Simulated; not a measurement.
# States layer by layer in 1T-MnO₂ monolayer

The density of states of 1T-MnO₂ monolayer, projected onto the atoms of each layer (PBE-D3(BJ), 18 × 18 k-points in the plane). Symbols along the top name the layers, the dashed line is the valence edge. The brightest or darkest 1 % of values share one colour.

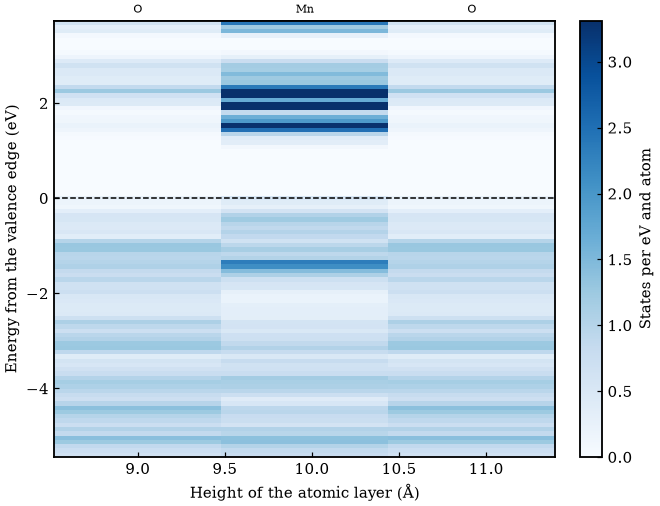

On this mesh of k-points the gap is 1.08 eV, and no layer has states in it. In the top 1 eV of the valence band the Mn layer at 10.0 Å has the most states per atom (0.79 per eV), in the lowest 1 eV of the conduction band the Mn layer at 10.0 Å (1.77). Only some of the empty bands were computed, so the map stops below the last of them and may lack states near its top. The sheet is a model: the run doesn't tell whether it can be made.

The run (SCF, bands and DOS, PBE-D3(BJ), spin-polarised, MnO2, 3 atoms, k-mesh 18×18×1, cutoff 420 eV) took 18 s on 2 threads of Intel Xeon 6975P-C (Granite Rapids), shared host.
